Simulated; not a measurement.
# Mo2CCl2 MXene bilayer (AB) in a perpendicular field

Wanted: the out-of-plane response of the Mo2CCl2 MXene bilayer (AB). A positive field points along +c.

Method: plane-wave DFT, PBE-D3(BJ), built-in PAW.

## 1. Starting point

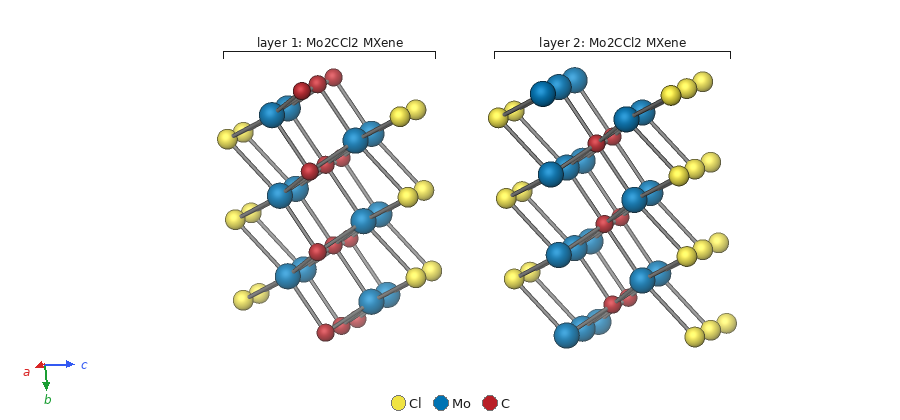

Start, viewed from the side, with the c axis across the page; chlorine yellow, molybdenum blue, carbon red. 2×3×1 cells are drawn. Bonds to atoms that aren't drawn are left out. Some periodic images of atoms are drawn too.

The cell holds 10 atoms: 4 Cl, 4 Mo and 2 C. Its edges and angles: a = 3.025 Å, b = 3.025 Å, c = 59.994 Å, α = 90.0°, β = 90.0°, γ = 120.0°. Regions: layer 1: Mo2CCl2 MXene, 5 atoms (2 Cl, 2 Mo and 1 C); layer 2: Mo2CCl2 MXene, 5 atoms (2 Cl, 2 Mo and 1 C). Vacuum lies along c.

Structure file:

```cif
data_structure
_symmetry_space_group_name_H-M 'P 1'
_symmetry_Int_Tables_number 1
_cell_length_a 3.0247
_cell_length_b 3.0247
_cell_length_c 59.9941
_cell_angle_alpha 90.000
_cell_angle_beta 90.000
_cell_angle_gamma 120.000
_cell_volume 475.35
loop_
_atom_site_label
_atom_site_type_symbol
_atom_site_fract_x
_atom_site_fract_y
_atom_site_fract_z
_atom_site_occupancy
Cl1 Cl 0.33333 0.66667 0.37920 1
Mo2 Mo 0.66667 0.33333 0.40679 1
C3 C 0.00000 0.00000 0.42668 1
Mo4 Mo 0.33333 0.66667 0.44658 1
Cl5 Cl 0.66667 0.33333 0.47416 1
Cl6 Cl 0.66667 0.33333 0.52584 1
Mo7 Mo 0.00000 0.00000 0.55342 1
C8 C 0.33333 0.66667 0.57332 1
Mo9 Mo 0.66667 0.33333 0.59321 1
Cl10 Cl 0.00000 0.00000 0.62080 1
```

## 2. Relaxation

The starting cell is a guess, so the in-plane lattice and the atoms are relaxed first, with the slab cut off from its images along the normal.

Contents of input.yaml:

```yaml
crystal:
  lattice:
    - [3.024736, 0.0, 0.0]
    - [-1.512368, 2.6194982157, 0.0]
    - [0.0, 0.0, 59.994084154]
  atoms:
    - { symbol: Cl, position: [0.3333333333, 0.6666666667, 0.3792040552] }
    - { symbol: Mo, position: [0.6666666667, 0.3333333333, 0.4067907885] }
    - { symbol: C, position: [0.0, 0.0, 0.4266840873] }
    - { symbol: Mo, position: [0.3333333333, 0.6666666667, 0.446577386] }
    - { symbol: Cl, position: [0.6666666667, 0.3333333333, 0.4741641193] }
    - { symbol: Cl, position: [0.6666666667, 0.3333333333, 0.5258358807] }
    - { symbol: Mo, position: [0.0, 0.0, 0.553422614] }
    - { symbol: C, position: [0.3333333333, 0.6666666667, 0.5733159127] }
    - { symbol: Mo, position: [0.6666666667, 0.3333333333, 0.5932092115] }
    - { symbol: Cl, position: [0.0, 0.0, 0.6207959448] }
  periodic: [true, true, false]
kpoints:
  mp_grid: { grid: [12, 12, 1] }
hamiltonian:
  xc: pbe
  dispersion: d3bj
scf:
  occupations: { method: fermi_dirac, width: 0.05 }
  convergence: { dr2_threshold: 1.0e-09 }
relax:
  f_tol: 0.004
  max_steps: 90
  cell: {}
output:
  write_potential: true
  write_density: true
  volumetric_format: npy
```

Run with:

```bash
$ dft run input.yaml --threads 4 --pin off --max-ram 6144MiB --backend cpu --events-out ev --progress --plain --runs-dir out
```

Numbers of over 12 decimals in the logs are rounded to 6 here.

The program printed:

```text
Warning: relax.cell: scf.convergence.dr2_threshold = 1e-9 eV is looser than the 1.66677734452e-10 eV advised for a relaxation that steers and ends on the stress (1e-10 eV for each atom of the cell: 10, times the square of relax.cell.stress_2d_tol = 0.05 N/m over 24.5 Å (the atoms' height at the walk's start and 5 Å past either face), 2.041e-2 GPa, over a crystal's default 0.05). What an SCF threshold leaves in a stress goes as its square root, and in the free energy as the threshold itself, and one threshold admits the most on a small cell: [figures from the program's tests cut] Set scf.convergence.dr2_threshold to 1.66677734452e-10 eV or tighter. [rest of the remark cut]
Engine: dft, aarch64-unknown-linux-gnu
Pseudopotentials: kind: paw
Pseudopotential: Cl, paw, valence charge 7, recommended cutoff 420 eV (normal), Cl.paw
Pseudopotential: Mo, paw, valence charge 14, recommended cutoff 420 eV (normal), Mo.paw
Pseudopotential: C, paw, valence charge 4, recommended cutoff 420 eV (normal), C.paw
Functional definition: PBE
  parameter kappa = 0.804
  parameter beta = 0.066725
  exchange = pbe_x(kappa = kappa, mu = beta*pi^2/3)
  correlation = pbe_c(beta = beta)
Crystal: 10 atoms, lattice volume = 475.351 Å³
Basis set: ecut = 420 eV, 9153 PW (Γ), exchange–correlation on 48×48×810 points (8 copies of the dense FFT grid, shifted against one another)
Bands: 56, of which v1, the nominal top of the filled ones, is band 46 counted from 1 (45 counted from 0)
Symmetry: 12 space group operations
Space group: P-3m1 (ITA 164), of the structure as read, at distance tolerance 7.8e-5 Å
k-points: 19 of 144
Non-local potential: Cl, projectors of the file, l = 0: 2, l = 1: 2, l = 2: 2
Non-local potential: Mo, projectors of the file, l = 0: 3, l = 1: 2, l = 2: 2, l = 3: 1
Non-local potential: C, projectors of the file, l = 0: 2, l = 1: 2, l = 2: 1
PAW form: soft (Blöchl's): semilocal exchange-correlation on the pseudo side does not see the compensation charge
PAW one-centre angular grid: Cl, 110 points (default); XC on 64 Gauss nodes
PAW one-centre angular grid: Mo, 590 points (default); XC on 64 Gauss nodes
PAW one-centre angular grid: C, 110 points (default); XC on 64 Gauss nodes
Initial density: superposition of atomic densities (neutral atoms: chi_scale 0, normalization atom), corrected by the library's trained network
Initial wavefunctions: pseudopotential atomic-orbital guess
Functional: x = pbe(κ = 0.804, μ = 0.219515), c = pbe(β = 0.066725)
SCF iter   1: F=—  HF=-24648.545608 eV  |F-HF|=—  |Δ(HF+E_count)|=         —  Δρ=7.85e-3  dr2=1.29e0  ethr=1.77e-3  ⟨swp⟩=13.2  Hψ=7290  notcnv=0
preconditioner: auto → LDOS  [metal: Δε(μ)=0.024 eV  Ē_g=8.653 eV  σ=0.050 eV  W_gap=0.12  n_scr=38 (ndim 8)  ℏωp=13.2 eV  f_vac=0.702  D(μ)=7.60/eV (n_scr^D=32)  β→1.0]
SCF iter   2: F=—  HF=-24648.423426 eV  |F-HF|=—  |Δ(HF+E_count)|=   1.22e-1  Δρ=2.28e-3  dr2=7.02e-2  ethr=1.40e-3  ⟨swp⟩=3.5  Hψ=1892  notcnv=0  defer=9
SCF iter   3: F=—  HF=-24648.420120 eV  |F-HF|=—  |Δ(HF+E_count)|=   3.31e-3  Δρ=1.60e-3  dr2=2.58e-2  ethr=7.63e-5  ⟨swp⟩=3.6  Hψ=2954  notcnv=0  defer=9
SCF iter   4: F=—  HF=-24648.414847 eV  |F-HF|=—  |Δ(HF+E_count)|=   5.27e-3  Δρ=4.06e-4  dr2=1.59e-3  ethr=2.81e-5  ⟨swp⟩=3.2  Hψ=2304  notcnv=0  defer=9
SCF iter   5: F=—  HF=-24648.414728 eV  |F-HF|=—  |Δ(HF+E_count)|=   1.18e-4  Δρ=1.15e-4  dr2=1.23e-4  ethr=1.73e-6  ⟨swp⟩=3.2  Hψ=2378  notcnv=0  defer=9
SCF iter   6: F=—  HF=-24648.414728 eV  |F-HF|=—  |Δ(HF+E_count)|=   1.62e-8  Δρ=3.24e-5  dr2=6.17e-6  ethr=1.34e-7  ⟨swp⟩=3.8  Hψ=2562  notcnv=0  defer=9
SCF iter   7: F=—  HF=-24648.415198 eV  |F-HF|=—  |Δ(HF+E_count)|=   4.70e-4  Δρ=8.25e-6  dr2=6.86e-7  ethr=6.71e-9  ⟨swp⟩=3.4  Hψ=2602  notcnv=0  defer=9
SCF iter   8: F=—  HF=-24648.415199 eV  |F-HF|=—  |Δ(HF+E_count)|=   6.47e-7  Δρ=2.90e-6  dr2=7.80e-8  ethr=7.46e-10  ⟨swp⟩=3.2  Hψ=2086  notcnv=0  defer=9
SCF iter   9: F=—  HF=-24648.415199 eV  |F-HF|=—  |Δ(HF+E_count)|=   8.01e-8  Δρ=1.21e-6  dr2=2.01e-8  ethr=8.48e-11  ⟨swp⟩=3.6  Hψ=2585  notcnv=0  defer=9
SCF iter  10: F=—  HF=-24648.415199 eV  |F-HF|=—  |Δ(HF+E_count)|=   1.67e-8  Δρ=5.57e-7  dr2=3.39e-9  ethr=2.19e-11  ⟨swp⟩=2.7  Hψ=1864  notcnv=0  defer=9
SCF iter  11: F=-24648.415199 eV  HF=-24648.415199 eV  |F-HF|=1.28e-9  |Δ(HF+E_count)|=   7.72e-9  Δρ=1.71e-7  dr2=2.02e-10  ethr=1.09e-12  ⟨swp⟩=13.0  Hψ=9613  notcnv=0
SCF 1 converged in 11 iterations: F = -24648.415199 eV  dr2 = 2.02e-10
  greatest PAW one-centre occupation: 0.998 electrons in one spin orbital (limit 2), on the Mo atom at site 6 (counted from 0), in its partial waves of l = 0
relax step   1: F+E_penalty+E_count = -24648.41519871 eV  Δ(F+E_penalty+E_count) = +0.000e0 eV  max|allowed force component| = 2.401e0 eV/Å  Δτ_max = 0.0000 Å  P = +30.164 N/m  Ω = 475.351 Å³  fix = [c, alpha, beta]  reactions: c +0.000 N/m  (11 SCF iters, accepted)
Crystal: 10 atoms, lattice volume = 496.972 Å³
Basis set: ecut = 420 eV, 9645 PW (Γ), exchange–correlation on 48×48×810 points (8 copies of the dense FFT grid, shifted against one another)
Initial density: handed on by an earlier stage of this run
Initial wavefunctions: those handed on with the density
iter 1 solved again at ethr=2.94e-3 eV; its pass at ethr=3.10e-3 eV (dr2=2.70e0 eV) is discarded
SCF iter   1: F=—  HF=-24649.730052 eV  |F-HF|=—  |Δ(HF+E_count)|=         —  Δρ=1.14e-2  dr2=2.77e0  ethr=2.94e-3  ⟨swp⟩=1.5  Hψ=7451  notcnv=0
preconditioner: auto → LDOS  [metal: Δε(μ)=0.011 eV  Ē_g=8.282 eV  σ=0.050 eV  W_gap=0.06  n_scr=38 (ndim 8)  ℏωp=12.9 eV  f_vac=0.696  D(μ)=12.25/eV (n_scr^D=40)  β→1.0]
SCF iter   2: F=—  HF=-24649.549132 eV  |F-HF|=—  |Δ(HF+E_count)|=   1.81e-1  Δρ=4.90e-3  dr2=5.53e-1  ethr=2.94e-3  ⟨swp⟩=3.6  Hψ=1955  notcnv=0
SCF iter   3: F=—  HF=-24649.503063 eV  |F-HF|=—  |Δ(HF+E_count)|=   4.61e-2  Δρ=3.42e-3  dr2=1.85e-1  ethr=6.01e-4  ⟨swp⟩=3.9  Hψ=2393  notcnv=0  defer=5
SCF iter   4: F=—  HF=-24649.475439 eV  |F-HF|=—  |Δ(HF+E_count)|=   2.76e-2  Δρ=1.08e-3  dr2=1.71e-2  ethr=2.01e-4  ⟨swp⟩=2.7  Hψ=2108  notcnv=0  defer=7
SCF iter   5: F=—  HF=-24649.473215 eV  |F-HF|=—  |Δ(HF+E_count)|=   2.22e-3  Δρ=4.15e-4  dr2=3.74e-3  ethr=1.86e-5  ⟨swp⟩=3.6  Hψ=2308  notcnv=0  defer=7
SCF iter   6: F=—  HF=-24649.472948 eV  |F-HF|=—  |Δ(HF+E_count)|=   2.67e-4  Δρ=1.40e-4  dr2=4.53e-4  ethr=4.06e-6  ⟨swp⟩=2.8  Hψ=2013  notcnv=0  defer=7
SCF iter   7: F=—  HF=-24649.472945 eV  |F-HF|=—  |Δ(HF+E_count)|=   2.57e-6  Δρ=2.66e-5  dr2=9.73e-6  ethr=4.93e-7  ⟨swp⟩=2.8  Hψ=1915  notcnv=0  defer=7
[...]
relax step   7: F+E_penalty+E_count = -24651.39934867 eV  Δ(F+E_penalty+E_count) = -3.379e-2 eV  max|allowed force component| = 1.905e-1 eV/Å  Δτ_max = 0.1192 Å  P = -0.381 N/m  Ω = 573.494 Å³  energy of the carried Pulay correction = -1.607e-2 eV  fix = [c, alpha, beta]  reactions: c -0.000 N/m  (13 SCF iters, accepted)
relax step   8: F+E_penalty+E_count = -24651.40366839 eV  Δ(F+E_penalty+E_count) = -4.320e-3 eV  max|allowed force component| = 4.677e-2 eV/Å  Δτ_max = 0.0399 Å  P = -0.104 N/m  Ω = 575.135 Å³  energy of the carried Pulay correction = -1.631e-2 eV  fix = [c, alpha, beta]  reactions: c -0.000 N/m  (13 SCF iters, accepted)
relax step   9: F+E_penalty+E_count = -24651.40390024 eV  Δ(F+E_penalty+E_count) = -2.318e-4 eV  max|allowed force component| = 1.301e-2 eV/Å  Δτ_max = 0.0064 Å  P = +0.021 N/m  Ω = 574.710 Å³  energy of the carried Pulay correction = -1.625e-2 eV  fix = [c, alpha, beta]  reactions: c +0.000 N/m  (10 SCF iters, accepted)
relax step  10: F+E_penalty+E_count = -24651.40389779 eV  Δ(F+E_penalty+E_count) = +2.449e-6 eV  max|allowed force component| = 2.341e-3 eV/Å  Δτ_max = 0.0023 Å  P = +0.001 N/m  Ω = 574.812 Å³  energy of the carried Pulay correction = -1.626e-2 eV  fix = [c, alpha, beta]  reactions: c +0.000 N/m  (8 SCF iters, accepted)
relax step  11: F+E_penalty+E_count = -24651.44862737 eV  Δ(F+E_penalty+E_count) = -4.473e-2 eV  max|allowed force component| = 1.826e-3 eV/Å  Δτ_max = 0.0000 Å  P = +0.721 N/m  Ω = 574.812 Å³  fix = [c, alpha, beta]  reactions: c +0.000 N/m  stress off target by 7.21e-1 N/m on what of the cell is left free  SCF on the basis re-selected at this cell (its energy is not comparable with the rows above)  (6 SCF iters)
relax step  12: F+E_penalty+E_count = -24651.44889418 eV  Δ(F+E_penalty+E_count) = -2.668e-4 eV  max|allowed force component| = 1.843e-2 eV/Å  Δτ_max = 0.0095 Å  P = -0.241 N/m  Ω = 576.847 Å³  energy of the carried Pulay correction = -3.002e-4 eV  fix = [c, alpha, beta]  reactions: c -0.000 N/m  (8 SCF iters, accepted)
relax step  13: F+E_penalty+E_count = -24651.44901135 eV  Δ(F+E_penalty+E_count) = -1.172e-4 eV  max|allowed force component| = 3.666e-3 eV/Å  Δτ_max = 0.0035 Å  P = +0.005 N/m  Ω = 576.500 Å³  energy of the carried Pulay correction = -2.484e-4 eV  fix = [c, alpha, beta]  reactions: c +0.000 N/m  (8 SCF iters, accepted)
iter 1 solved again at ethr=1.06e-7 eV; its pass at ethr=3.10e-3 eV (dr2=9.78e-5 eV) is discarded
SCF iter   1: F=—  HF=-24651.448783 eV  |F-HF|=—  |Δ(HF+E_count)|=         —  Δρ=2.00e-5  dr2=6.89e-8  ethr=1.06e-7  ⟨swp⟩=6.6  Hψ=12612  notcnv=0
SCF iter   2: F=—  HF=-24651.449250 eV  |F-HF|=—  |Δ(HF+E_count)|=   4.67e-4  Δρ=1.85e-6  dr2=2.62e-8  ethr=7.49e-11  ⟨swp⟩=5.3  Hψ=3956  notcnv=0
SCF iter   3: F=—  HF=-24651.449249 eV  |F-HF|=—  |Δ(HF+E_count)|=   1.61e-6  Δρ=6.93e-7  dr2=2.82e-9  ethr=2.85e-11  ⟨swp⟩=3.3  Hψ=2286  notcnv=0
SCF iter   4: F=-24651.449250 eV  HF=-24651.449250 eV  |F-HF|=1.08e-7  |Δ(HF+E_count)|=   1.51e-6  Δρ=2.22e-7  dr2=7.54e-10  ethr=1.09e-12  ⟨swp⟩=18.6  Hψ=10450  notcnv=0
SCF 14 converged in 4 iterations: F = -24651.449250 eV  dr2 = 7.54e-10
relax step  14: F+E_penalty+E_count = -24651.44925040 eV  Δ(F+E_penalty+E_count) = -2.390e-4 eV  max|allowed force component| = 3.634e-3 eV/Å  Δτ_max = 0.0000 Å  P = +0.004 N/m  Ω = 576.500 Å³  fix = [c, alpha, beta]  reactions: c +0.000 N/m  stress off target by 3.83e-3 N/m on what of the cell is left free  SCF on the basis re-selected at this cell (its energy is not comparable with the rows above)  (4 SCF iters)
basis re-selected at this cell: Δ(F+E_penalty+E_count) = -2.390e-4 eV, ΔP = -0.001 N/m vs the last step (what re-selecting the basis moved, of the pressure what is left beyond the Pulay correction that the steps carried, after the strain that the cell walked since its last selection, with what the two solves' SCF thresholds leave and, on support functions, any second-order correction that the steps lacked; it is no m [...]
WARN: The input density's exchange-correlation potential varies sharply where the density is thin. Do not read a vacuum level from v_tot or v_xc, or from such a field of the output density. On a cell that repeats whose density bears no net charge and no dipole along the vacuum's axis use v_es (v_loc + v_h of the components); under efield.dipole_correction with no amplitude use v_es + v_field, which holds any external [...]
SCF converged after 4 iterations
Free energy (F): -24651.449250 eV
Harris-Foulkes:  -24651.449250 eV  (|F-HF|=1.08e-7)
Internal energy: -24651.415105 eV  (E = F + TS)
E sigma→0 (E₀):  -24651.432178 eV
Entropy (-TS):   -0.034145 eV (-3.414 meV/atom)
Fermi energy:    -4.435524 eV
--- Per-component energies (eV) ---
  E_band       = -2165.128314
  E_kinetic    = 2595.430411
  E_local      = -769735.387094  (includes V_loc(G=0)·N_el)
  E_nonlocal   = 741.929299
  E_hartree    = 383167.409001
  E_xc         = -1260.206471
  E_vxc        = -1525.731299  (∫ρ·V_xc dr)
  E_paw        = -15640.623384  (= ΣΔE_a)
  E_vpaw       = -576.195697  (= ΣTr[D̂ρ^β])
  E_aug_tail   = 0.000529  (compensation charges beyond the density's cutoff)
  E_ewald      = 375483.341078
  E_disp       = -3.308476  (pairwise vdW)
  E_smearing   = -0.034145  (= −TS)
  E_closure    = 0.000000  (closes the sum)
  Σ components = -24651.449250   (vs F -24651.449250, Δ=0.00e0)
--- Forces (eV/Å), atoms counted from 1 ---
  atom   1  Cl     0.00000000    -0.00000000    -0.00020002
  atom   2  Mo     0.00000000     0.00000000    -0.00363398
  atom   3  C      0.00000000    -0.00000000    -0.00059801
  atom   4  Mo     0.00000000    -0.00000000     0.00237621
  atom   5  Cl     0.00000000     0.00000000     0.00277711
  atom   6  Cl     0.00000000    -0.00000000    -0.00277711
  atom   7  Mo     0.00000000     0.00000000    -0.00237621
  atom   8  C      0.00000000     0.00000000     0.00059801
  atom   9  Mo     0.00000000    -0.00000000     0.00363398
  atom  10  Cl     0.00000000     0.00000000     0.00020002
  max |Σ_I F_I| component: 9.25e-18 eV/Å
--- 2D stress c σ (N/m, compression-positive) ---
        0.003827       0.000000      -0.000000
        0.000000       0.003827       0.000000
       -0.000000       0.000000       0.000000
  P = ½ c Tr σ = 0.0038 N/m
--- Band table (eV; the first three rows and the last of 19) ---
  k-point 0: bands = [... 42 lower, -7.4613, -7.4613, -4.5742, -4.5686, -3.9198, -3.9198, -3.9004, -3.9004, ... 6 higher]
  k-point 1: bands = [... 42 lower, -7.1252, -7.1126, -4.6408, -4.6334, -4.1498, -4.1101, -3.9117, -3.8919, ... 6 higher]
  k-point 2: bands = [... 42 lower, -6.7395, -6.7277, -4.8583, -4.8283, -4.3879, -4.3012, -3.8942, -3.8739, ... 6 higher]
  k-point 18: bands = [... 42 lower, -6.1502, -6.0799, -6.0799, -6.0055, -3.5112, -3.4886, -3.4886, -3.4495, ... 6 higher]
  the weakly bound empty levels are not read free of the cell's end (no_gap_told)
--- Relaxed structure (12 steps of the walk, 12 accepted, 2 SCFs on fresh bases) ---
  F+E_penalty+E_count = -24651.44925040 eV   max|allowed force component| = 3.634e-3 eV/Å   (the final SCF, on the basis selected at the relaxed cell)
  cell:  # Å, volume = 576.4997 Å³
    - [3.331041, 0.0, 0]
    - [-1.665521, 2.884766, 0]
    - [0, 0, 59.994084154]
  atoms:
    - { symbol: Cl, position: [0.333333, 0.666667, 0.381405] }
    - { symbol: Mo, position: [0.666667, 0.333333, 0.410929] }
    - { symbol: C, position: [5.921189466283915e-18, 1.1102230246506326e-17, 0.426435] }
    - { symbol: Mo, position: [0.333333, 0.666667, 0.442008] }
    - { symbol: Cl, position: [0.666667, 0.333333, 0.471428] }
    - { symbol: Cl, position: [0.666667, 0.333333, 0.528572] }
    - { symbol: Mo, position: [5.921189466279132e-18, 1.1102230246497117e-17, 0.557992] }
    - { symbol: C, position: [0.333333, 0.666667, 0.573565] }
    - { symbol: Mo, position: [0.666667, 0.333333, 0.589071] }
    - { symbol: Cl, position: [5.9211894662788736e-18, 1.1102230246496589e-17, 0.618595] }
```

Run time: 3.1 min. Hardware: 4 threads of Arm Neoverse V1, shared host; peak memory 1.4 GiB.

This run has no spin polarisation, although Mo can carry a moment.

Step by step:

| step | energy less that of the first step (eV) | largest force component (eV/Å) | volume (Å³) |
| --- | --- | --- | --- |
| 1 | 0.0000 | 2.4014 | 475.35 |
| 2 | -1.0581 | 1.6255 | 496.97 |
| 3 | -1.7107 | 2.5964 | 514.86 |
| 4 | -2.7130 | 0.9235 | 555.29 |
| 5 | -2.8168 | 1.5011 | 584.78 |
| 6 | -2.9504 | 0.2648 | 567.36 |
| 7 | -2.9842 | 0.1905 | 573.49 |
| 8 | -2.9885 | 0.0468 | 575.14 |
| 9 | -2.9887 | 0.0130 | 574.71 |
| 10 | -2.9887 | 0.0023 | 574.81 |
| 11* | -3.0334 | 0.0018 | 574.81 |
| 12 | -3.0337 | 0.0184 | 576.85 |
| 13 | -3.0338 | 0.0037 | 576.50 |
| 14* | -3.0341 | 0.0036 | 576.50 |

Relaxation steps marked * repeat the geometry before them on a plane-wave basis chosen anew for their cell, so energy and pressure can jump there.

The run keeps the 12 symmetry operations that it works with, so distortions that break them were not tested.

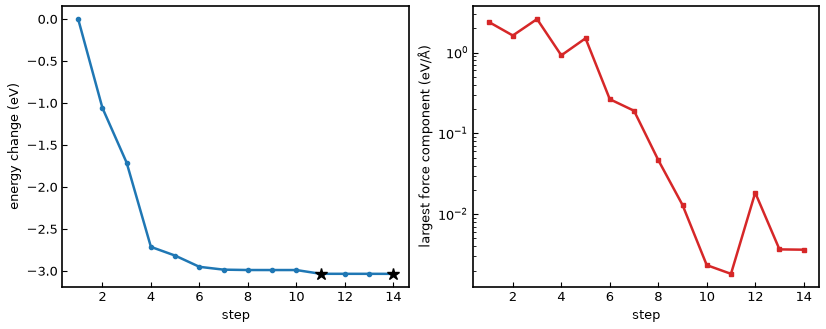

Energy and largest force along the relaxation. Stars mark steps on a basis chosen anew.

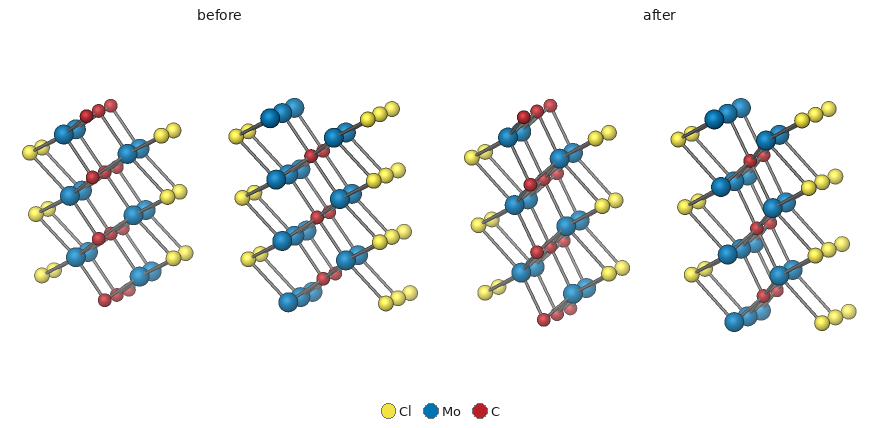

Before and after, at one scale. Bonds to atoms that aren't drawn are left out.

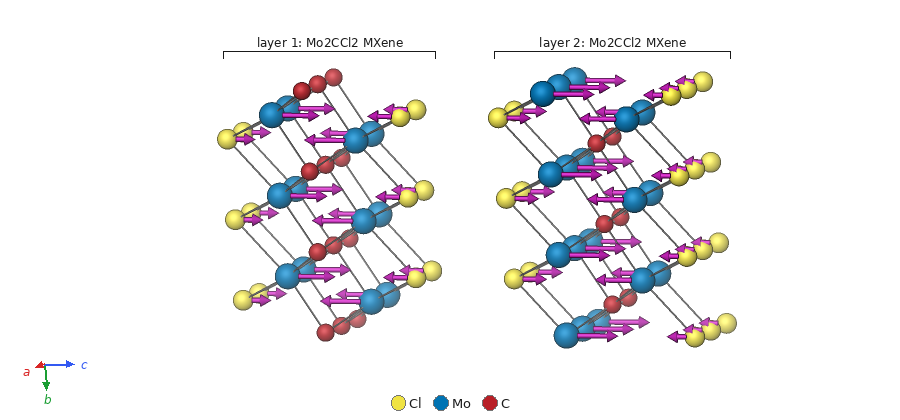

Displacements in the relaxation, exaggerated, measured against the changing cell; the longest in the cell stands for 0.27 Å. Bonds to atoms that aren't drawn are left out. 2×3×1 cells are drawn. Some periodic images of atoms are drawn too.

| cell as run | before | after | change |
| --- | --- | --- | --- |
| a (Å) | 3.025 | 3.331 | +10.1 % |
| b (Å) | 3.025 | 3.331 | +10.1 % |

The atoms that moved most (Å, along periodic axes as changes of fractional coordinates times the final cell, across vacuum about the mean position):

| atom | dx | dy | dz | length |
| --- | --- | --- | --- | --- |
| Mo7 | 0.000 | 0.000 | 0.274 | 0.274 |
| Mo4 | 0.000 | 0.000 | -0.274 | 0.274 |
| Mo9 | 0.000 | 0.000 | -0.248 | 0.248 |
| Mo2 | 0.000 | 0.000 | 0.248 | 0.248 |
| Cl6 | 0.000 | 0.000 | 0.164 | 0.164 |
| Cl5 | 0.000 | 0.000 | -0.164 | 0.164 |
| Cl1 | 0.000 | 0.000 | 0.132 | 0.132 |
| Cl10 | 0.000 | 0.000 | -0.132 | 0.132 |

This step gave:

```
energy at zero smearing : -24651.4322 eV
```

The lattice constant a goes from 3.025 to 3.331 Å.

(Continued in part 2 of 3.)

[Logs are printed without paths, hosts, clocks, repeated set-up lines and the standing remarks that a program may print on its own settings, such as how far it seeks lower states.]

[Hosts, paths, dates, database ids (printed as entryN), source tags and the programs' standing remarks are cut or masked in the printed files.]

[Maps of the electrostatic potential energy from the program leave out the sawtooth potential of an applied field or a dipole correction, so their vacuum need not be flat; planar profiles and work functions include it.]
